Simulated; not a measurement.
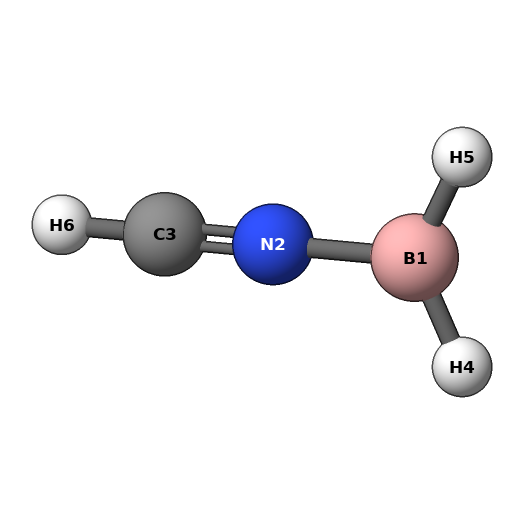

The questions are on Mulliken charges. The species has charge +1 and is a spin singlet. The geometry was computed by an optimisation with PBE0-D4/def2-TZVP. No frequency run is at hand to confirm it as a minimum. Properties computed with RKS PBE0-D4/def2-TZVP.

> Which atom carries the highest charge (most positive or least negative)?

H6 (0.32 e).

> And the lowest?

B1 (0.07 e).

Give the Mulliken charges atom by atom.

| atom | value (e) |
| --- | --- |
| B1 | 0.07 |
| N2 | 0.23 |
| C3 | 0.09 |
| H4 | 0.15 |
| H5 | 0.15 |
| H6 | 0.32 |

Mulliken values depend strongly on the basis set and can even reverse the polarity of a bond.

Timing: the PBE0-D4/def2-TZVP relaxation behind this (6 atoms in its input) took 6.5 s of wall time on 2 threads of Arm Neoverse V2. The host was shared, so the time is rough. The program was a development build.
